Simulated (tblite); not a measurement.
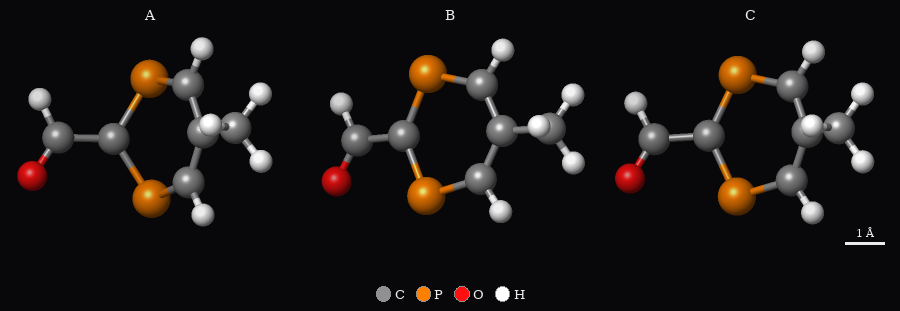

3 geometries from one relaxation of C6H6OP2, in shuffled order. Style: ball-and-stick. Shown at a tilt.

These are results of tblite 0.8.0, GFN2-xTB geometry optimisation, gas phase, not measurements. 

Q: Put them in the order of the run, from the start to the converged end.

A: A, C, B. They are steps 0, 22, 71, at +44.1 kcal/mol, +5.12 kcal/mol relative to the last. A P atom moves most after the best rigid fit: 1.17 Å. Largest moves by element: P 1.17 Å, O 1.10 Å, H 0.96 Å, C 0.61 Å. Among the contacts that change: C–P 1.837 → 1.729 Å, C–P 1.841 → 1.755 Å, C–P 1.829 → 1.745 Å, C–C 1.430 → 1.388 Å. Bond angles that change, for instance: P–C–P 116.8° → 130.9°, P–C–C 122.6° → 112.0°, C–P–C 96.3° → 102.9°. Among other motions, torsion angles change about C–P by about 65°, C–P by about 65°, C–P by about 30°. Over 71 geometry steps the energy falls by 44.1 kcal/mol.
